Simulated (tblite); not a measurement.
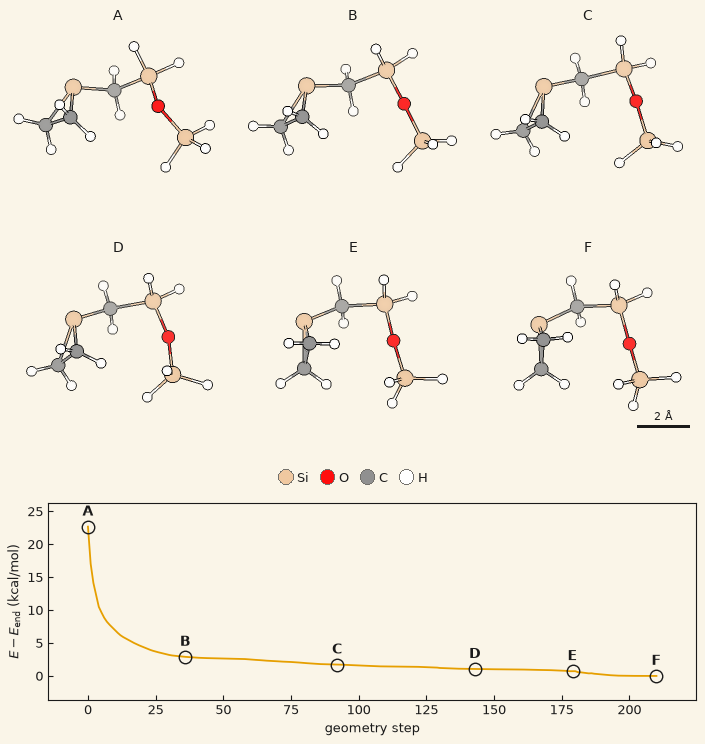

Frames of a relaxation of C3H11OSi3 (multiplicity 2), marked on the history of the run. The picture is a ball-and-stick view, seen at a tilt.

Level of theory: GFN2-xTB geometry optimisation, gas phase in tblite. 

### Describe the path.

The atom that moves furthest after the best rigid fit is an H atom (2.23 Å). Largest moves by element: H 2.23 Å, O 1.18 Å, C 1.14 Å, Si 0.73 Å. Some distances before and after: Si–Si 2.855 → 3.221 Å, O–Si 1.716 → 1.616 Å, O–Si 1.682 → 1.617 Å, C–Si 1.851 → 1.909 Å. Among the angles between lasting bonds that change: Si–O–Si 114.3° → 170.2°, Si–C–H 112.6° → 122.3°, O–Si–H 113.9° → 105.3°. Among other motions, torsion angles change about C–Si by about 60°. After 210 geometry steps the energy has fallen by 22.7 kcal/mol. The run took 2 s on 1 thread of Arm Neoverse V1, with other jobs on the host. From step 0 to 36: the O atom moves most (0.76 Å), energy −19.8 kcal/mol. From step 36 to 92: an H atom moves most (0.61 Å), energy −1.17 kcal/mol. From step 92 to 143: an H atom moves most (0.75 Å), energy −0.68 kcal/mol. From step 143 to 179: an H atom moves most (0.83 Å), energy −0.32 kcal/mol. From step 179 to 210: an H atom moves most (0.33 Å), energy −0.72 kcal/mol.
